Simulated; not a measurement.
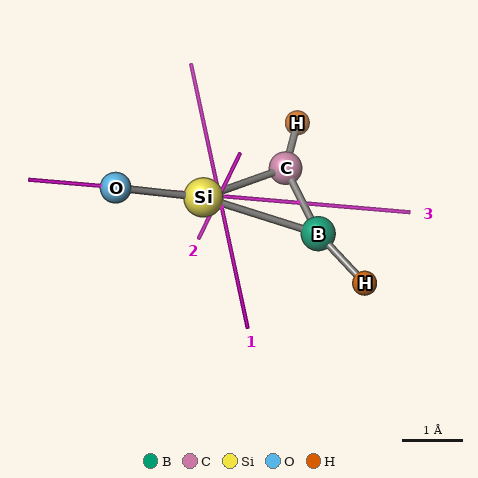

The three principal axes of inertia are drawn and numbered. Depth is shown by fading: the farther an atom, the more it takes the colour of the background. Charge 0, doublet. The geometry was computed by an optimisation with PBE-D4/def2-SVP. No frequency run is at hand to confirm it as a minimum. Masses are those of the most abundant isotopes; constants are for the rigid equilibrium geometry.

Question: Which line is the a axis (least moment of inertia), which b and which c?

Answer: a is line 3, b is line 1, c is line 2; the moments are 17.4, 116, 133 u Å².

Question: Classify the rotor and give the rotational constants (MHz).

Answer: An asymmetric top (Cs): A = 28980, B = 4360, C = 3790 MHz. Ray's parameter κ is −0.95, close to the prolate limit.

Time and hardware: the run behind this (6 atoms in its input) took 73 s on 2 threads of Intel Xeon at 2.5 GHz. The host was shared, so the time is rough. The program was a development build.
